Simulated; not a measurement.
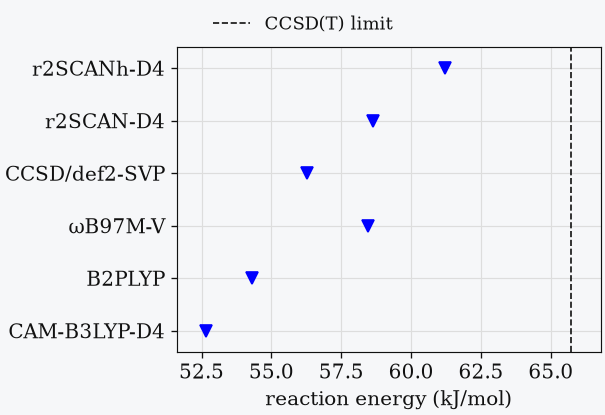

Electronic reaction energy of CH₆SeSn (C[Se][SnH3]) + H₂O (O) → SnH₄O ([OH][SnH3]) + CH₄Se (C[SeH]) (SMILES in brackets) at several levels (functionals in def2-TZVPP unless a basis is named), isolated molecules at PBE0-D4 triple-zeta geometries, minima by their frequencies, no zero-point or thermal terms. The line is frozen-core CCSD(T) at the basis limit (MP2 extrapolated from triple and quadruple zeta, plus CCSD(T) less MP2 in a smaller set). B2PLYP holds a correlation term that converges slowly with the basis, so part of the distance to the limit is basis error. No dispersion term is added to B2PLYP. The distance of CCSD/def2-SVP to the limit includes basis error. Core potentials past Kr. The limit lies 7.9 kJ/mol from CCSD(T)/def2-TZVPP, so the line itself is uncertain by a part of that.

Which level comes closest to the line (CCSD(T) limit), and which misses most?

Answer. Closest r2SCANh-D4 (61.2 kJ/mol), against 65.7 kJ/mol; farthest CAM-B3LYP-D4 (52.7 kJ/mol).

What do zero-point energy and temperature add?

Answer. Zero-point change −5.1 kJ/mol; at 298.15 K and 1 bar the CCSD(T) limit plus thermal terms gives an enthalpy of reaction of 57.5 and a free energy of 54.5 kJ/mol (harmonic PBE0-D4 modes, ideal gas).

Caveats: no scalar relativity up to krypton; outer-core shells are correlated without core-valence functions, which makes the correlated values less sure; spin-orbit coupling is left out, and with Sn it can shift these values.
